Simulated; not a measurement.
A series of calculations on C$_{3}$H$_{6}$FNO

### Relaxation

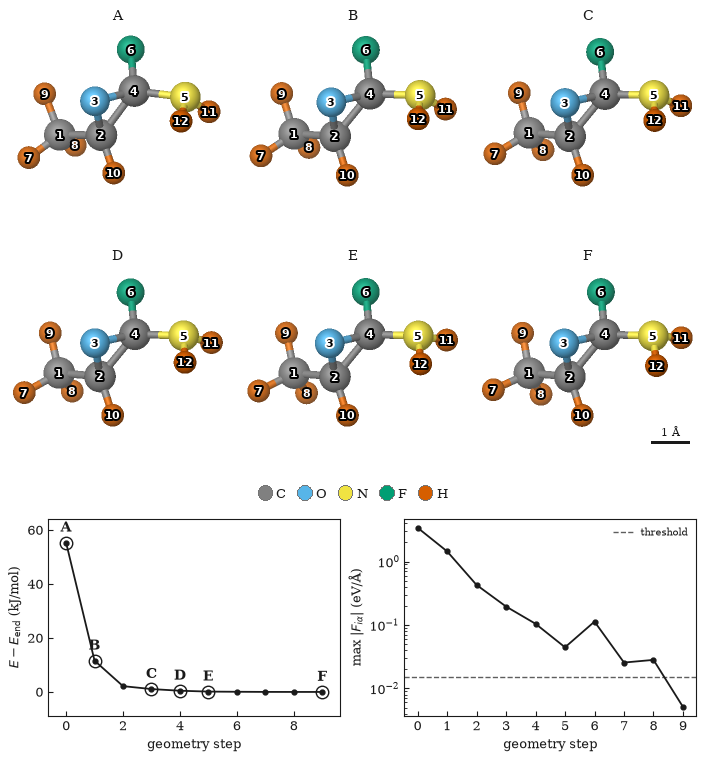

Frames of a relaxation of C$_{3}$H$_{6}$FNO, marked on the history of the run. Style: ball-and-stick. Shown at a tilt.

The run was meant to prepare an end point of a later path (inversion) calculation, from a guessed geometry; whether the relaxed structure still is that end point isn't judged here.

Method: RKS PBE-D4/def2-SVP. Set-up: no spin polarisation; force threshold 0.015 eV/Å; at most 40 steps.

Describe the path.

The largest move after the best rigid fit is that of H11, 0.37 Å. Largest moves by element: H 0.37 Å, F 0.14 Å, O 0.09 Å, C 0.09 Å, N 0.07 Å. Among the contacts that change: C1–H9 1.168 → 1.106 Å, C4–F6 1.434 → 1.375 Å, O3–C4 1.324 → 1.383 Å, C4–N5 1.470 → 1.412 Å. Bond angles that change, for instance: C2–C4–N5 122.0° → 129.4°, O3–C2–H10 119.2° → 112.5°, C4–N5–H12 105.1° → 111.1°. The energy falls by 55.3 kJ/mol in 9 geometry steps. The largest force component goes from 3.4 to 0.0051 eV/Å. The run took 14 s on 2 threads of Intel(R) Xeon(R) 6975P-C (Granite Rapids), on a shared host, peak memory 0.17 GiB. From step 0 to 1: H7 moves most (0.09 Å), energy −43.7 kJ/mol. From step 1 to 3: H11 moves most (0.09 Å), energy −10.5 kJ/mol. From step 3 to 4: H11 moves most (0.09 Å), energy −0.62 kJ/mol. From step 4 to 5: H11 moves most (0.07 Å), energy −0.32 kJ/mol. From step 5 to 9: H atoms move most (0.06 Å), energy −0.13 kJ/mol.

| step | E − E(0), kJ/mol | largest force component, eV/Å |
| --- | --- | --- |
| 0 | 0.00 | 3.4210 |
| 1 | -43.74 | 1.4526 |
| 2 | -53.17 | 0.4285 |
| 3 | -54.25 | 0.1957 |
| 4 | -54.87 | 0.1046 |
| 5 | -55.19 | 0.0445 |
| 6 | -55.26 | 0.1131 |
| 7 | -55.31 | 0.0256 |
| 8 | -55.32 | 0.0282 |
| 9 | -55.32 | 0.0051 |

### Relaxation

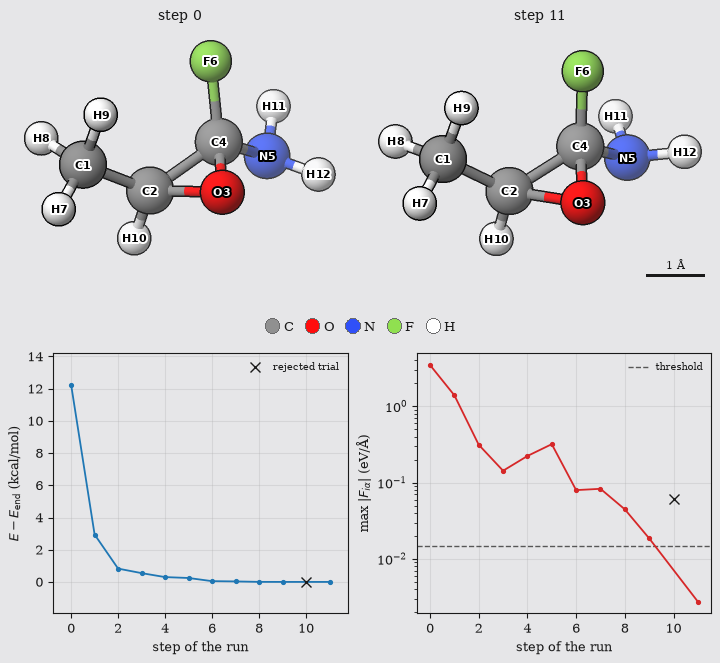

First and last geometry of a relaxation of C$_{3}$H$_{6}$FNO, with the history of the run. Style: ball-and-stick. Shown at a tilt.

The run was meant to prepare an end point of a later path (inversion) calculation, from a guessed geometry; whether the relaxed structure still is that end point isn't judged here.

Level of theory: RKS PBE-D4/def2-SVP. Set-up: no spin polarisation; force threshold 0.015 eV/Å; at most 40 steps.

Did the run converge, and what did it change?

Answer. It converged. Over 10 accepted moves (11 points after the start) the energy falls by 12.2 kcal/mol. Largest force component: 3.5 eV/Å at the start, 0.0028 eV/Å at the end. The line search rejected the trial step at point 10 of the run, counted from 0. H12 moves most after the best rigid fit: 0.41 Å. Largest moves by element: H 0.41 Å, F 0.36 Å, O 0.18 Å, C 0.10 Å, N 0.10 Å. Near-neighbour distances that change, for instance: C1–H9 1.168 → 1.106 Å, C4–N5 1.470 → 1.408 Å, O3–C4 1.324 → 1.384 Å, C1–H7 1.053 → 1.109 Å. Among the angles between lasting bonds that change: O3–C2–H10 119.2° → 112.5°, C1–C2–H10 110.7° → 117.1°, O3–C4–F6 118.7° → 113.1°. Among other motions, torsion angles change about C4–N5 by about 30°.

| step | E − E(0), kcal/mol | largest force component, eV/Å | note |
| --- | --- | --- | --- |
| 0 | 0.00 | 3.4757 |  |
| 1 | -9.30 | 1.3943 |  |
| 2 | -11.41 | 0.3135 |  |
| 3 | -11.70 | 0.1432 |  |
| 4 | -11.94 | 0.2236 |  |
| 5 | -12.00 | 0.3194 |  |
| 6 | -12.19 | 0.0798 |  |
| 7 | -12.21 | 0.0831 |  |
| 8 | -12.24 | 0.0447 |  |
| 9 | -12.24 | 0.0186 |  |
| 10 | -12.24 | 0.0618 | rejected |
| 11 | -12.24 | 0.0028 |  |

### Path

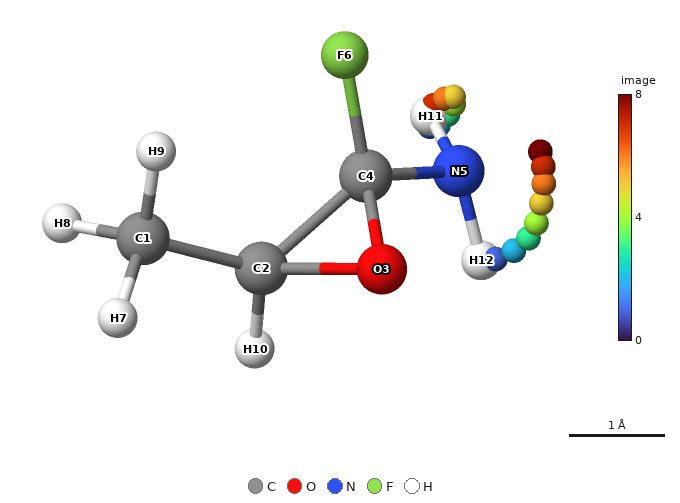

NEB run on C3H6FNO. Images are numbered from 0 (start) to 8 (end). The start is drawn whole; smaller spheres mark the moving atoms (H) in the later images, joined by lines and coloured by the number of the image. The picture is a ball-and-stick view, seen at a tilt.

Level of theory: RKS PBE-D4/def2-SVP. Settings: 7 movable images; climbing image; force threshold 0.03 eV/Å; iteration limit 60; starting path through a guess of the saddle point.

**What moves, how far, and at what cost in energy?**

The motion is an umbrella inversion at N5. No bond forms or breaks between the ends. Bond angles that change up to the highest image, for instance: H11–N5–H12 109.9° → 120.0°, C4–N5–H11 111.9° → 121.1°. The energy climbs by 0.082 eV to image 3 and then falls by 0.165 eV, so the end point sits at −0.083 eV. The band converged in 9 iterations, with a climbing image at the top. At the top, the vibrational analysis gives one imaginary mode (519i cm⁻¹), as a transition state must have.

Cost: 72 s on 2 threads of Intel(R) Xeon(R) 6975P-C (Granite Rapids) (shared host), peak memory 0.16 GiB.
